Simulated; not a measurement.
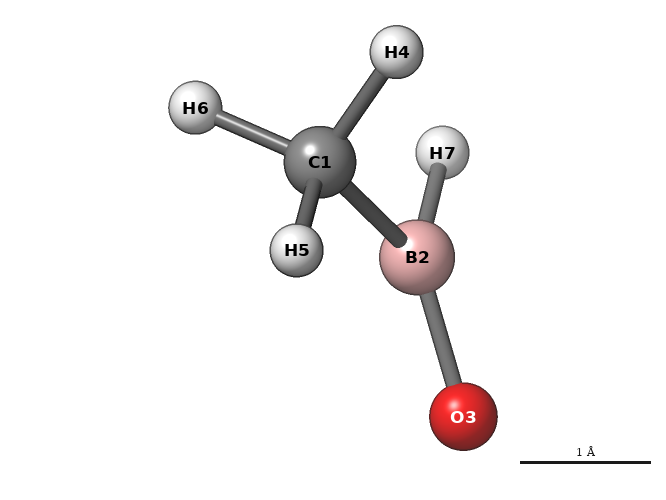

Atoms carry their numbers in the input. State: charge −1, singlet. The computed structure is the end point of a PBE0-D4/def2-TZVPD optimisation. No frequency run is at hand to confirm it as a minimum.

### What is the geometry at B2?

B2 has 3 neighbours (C1 at 1.63, O3 at 1.28, H7 at 1.27 Å); the arrangement is trigonal planar.

### How are the neighbours of atom 1 arranged?

C1 has 4 neighbours (B2 at 1.63, H4 at 1.10, H5 at 1.10, H6 at 1.10 Å); the arrangement is tetrahedral.

The PBE0-D4/def2-TZVPD run behind this (7 atoms in its input) took 13 s of wall time on 2 threads of Arm Neoverse V2. The host was shared with other jobs. The program was a development build.
